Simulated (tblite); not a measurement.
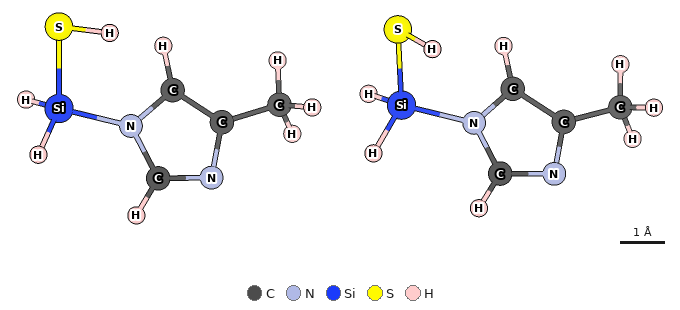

Two geometries of C4H8N2SSi, drawn at one scale. One is the start of a relaxation, the other its converged end. The picture is a ball-and-stick view, seen at a tilt.

Method: GFN2-xTB geometry optimisation, gas phase in tblite 0.8.0. 

Which of the two is the end point?

The left one is the relaxed one. After 104 geometry steps the energy has fallen by 0.165 eV. An H atom moves most after the best rigid fit: 0.76 Å. By element the largest moves are H 0.76 Å, C 0.19 Å, N 0.18 Å, S 0.17 Å, Si 0.12 Å. Near-neighbour distances that change, for instance: C–C 1.401 → 1.361 Å, H–Si 1.481 → 1.455 Å, C–N 1.359 → 1.381 Å, C–C 1.465 → 1.486 Å. Bond angles that change, for instance: H–Si–H 109.1° → 115.9°, C–N–C 109.3° → 104.5°, N–Si–H 109.8° → 105.6°. Among other motions, torsion angles change about S–Si by about 20°. The run took 0.67 s on 1 thread of Arm Neoverse V2, with other jobs on the host.
